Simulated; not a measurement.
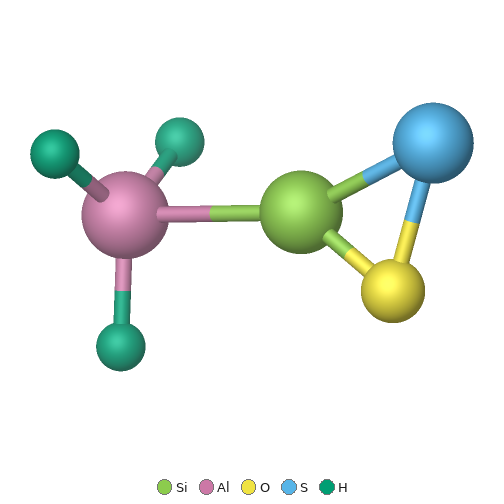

Rendered structure (ball-and-stick style). Every bond is drawn as one stick, whatever its order.

The geometry was computed by an optimisation with PBE-D4/def2-SVP. No frequency run is at hand to confirm it as a minimum.

**Give the formula.**

AlH₃OSSi, 7 atoms: 1 aluminium, 3 hydrogen, 1 oxygen, 1 sulfur and 1 silicon.

**How many bonds of each kind are drawn?**

3 Al–H, 1 Al–Si, 1 S–Si, 1 O–S, 1 O–Si. Sticks follow a distance rule.

The run behind this (7 atoms in its input) took 5.5 s on 2 threads of Intel Xeon 6975P-C. The host was shared, so the time is rough. The program was a development build.
